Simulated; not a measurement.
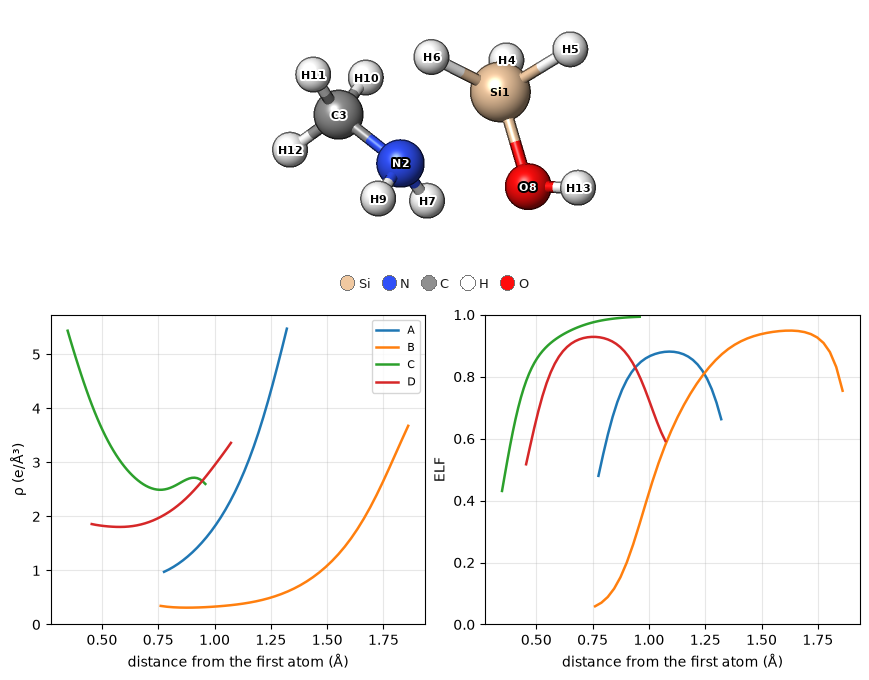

Figure 1: H₄OSi···CH₅N. Electron density and ELF along straight lines between neighbouring atoms. The curves leave out the atomic cores. The structure is drawn too.

The product side of a reaction path; geometry: PBE0-D4/def2-TZVP.

The calculation used RKS PBE0-D4/def2-TZVPP.

```xyz
13

Si    0.1651    0.4097    1.3289
N     0.2612   -0.3417   -0.7944
C    -1.0008   -0.2458   -1.5115
H    -0.2857    1.6495    0.6285
H     0.2046    0.8898    2.7678
H    -0.9049   -0.6295    1.4064
H     0.9944    0.1925   -1.2459
O     1.7653   -0.0731    1.1873
H     0.5913   -1.2980   -0.7353
H    -1.3180    0.7982   -1.5332
H    -1.7605   -0.8111   -0.9688
H    -0.9495   -0.6199   -2.5382
H     2.2375    0.0791    2.0082
```

> Which curve belongs to which contact (C–N, O–H, Si–N and Si–O)? The first atom named is at distance zero.

Curve A: Si–O (1.68 Å): the density is about 1.1 e/Å³ at the midpoint; the ELF peaks at about 0.90 between the atoms; a shared but strongly polarised pair. Curve B: Si1···N2 (2.25 Å): the density falls to about 0.31 e/Å³ on the way; the ELF peaks at about 0.95 in the valence shell of N, 0.6 Å from its nucleus, and is about 0.65 at the midpoint. Curve C: O–H (0.96 Å): ρ is about 3.8 e/Å³ halfway; the ELF climbs to about 1 towards the hydrogen, as it does in any bond to H: an ordinary covalent bond to hydrogen. Curve D: C–N (1.45 Å): the density is about 1.9 e/Å³ at the midpoint; the ELF peaks at about 0.95 between the atoms: a covalent bond.

Time and hardware: the PBE0-D4/def2-TZVPP run behind this (13 atoms in its input) took 5.5 s of wall time on 4 threads of Intel Xeon at 2.5 GHz. The command was `dft run in.yaml --threads 4 --pin off --events-out ev --progress --plain --max-ram 9574MiB`. The host was shared with other jobs. The program was a development build.
